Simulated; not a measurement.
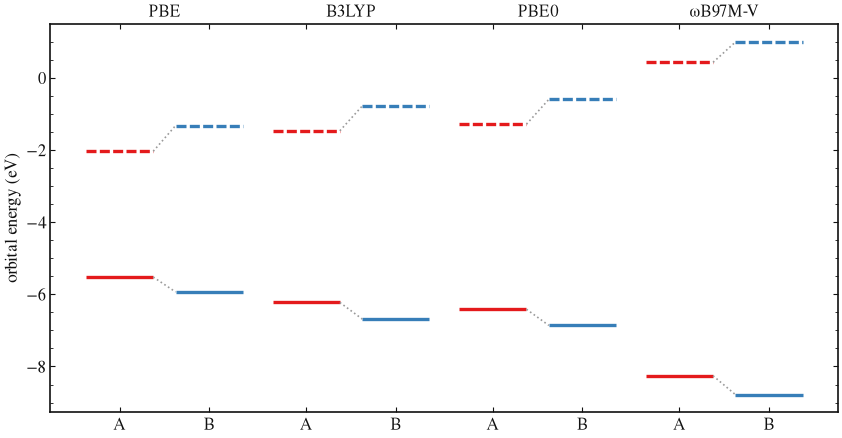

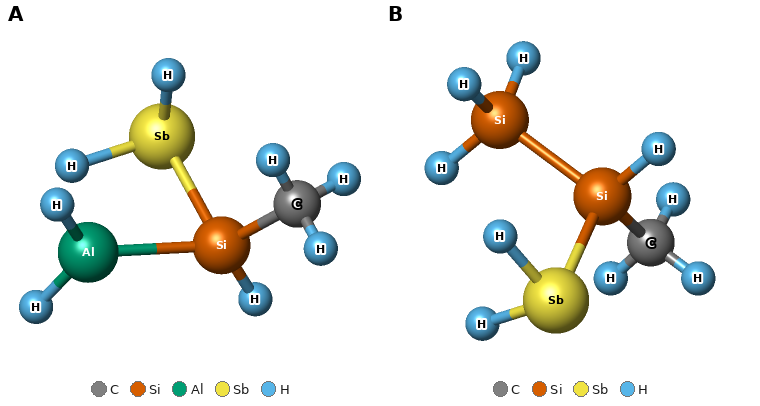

One change: A, CH₈AlSbSi (SMILES C[Si@@H]([AlH2])[SbH2]), becomes B, CH₉SbSi₂ (SMILES C[Si@@H]([SiH3])[SbH2]). AlH₂ on Si is replaced by SiH₃. HOMO (solid) and LUMO (dashed) computed in def2-TZVPP at PBE0-D4/def2-TZVP geometries, both minima by their frequencies, gas phase. Empty levels above zero depend strongly on the basis.

**What does the change do to HOMO and LUMO?**

PBE: the HOMO falls by 0.41 eV, the LUMO rises by 0.71 eV, and the separation goes from 3.49 to 4.61 eV. B3LYP: the HOMO falls by 0.46 eV, the LUMO rises by 0.69 eV, and the separation goes from 4.76 to 5.90 eV. PBE0: the HOMO falls by 0.45 eV, the LUMO rises by 0.69 eV, and the separation goes from 5.13 to 6.27 eV. ωB97M-V: the HOMO falls by 0.52 eV, the LUMO rises by 0.56 eV, and the separation goes from 8.68 to 9.77 eV.

**Do the functionals agree on the effect?**

They agree on the direction for both levels; the HOMO shift lies between −0.52 and −0.41 eV and the LUMO shift between 0.56 and 0.71 eV, while the separations themselves differ by up to 5.2 eV between functionals.

Caveats: core potentials past krypton; spin-orbit coupling is left out, and with Sb it can shift these values.
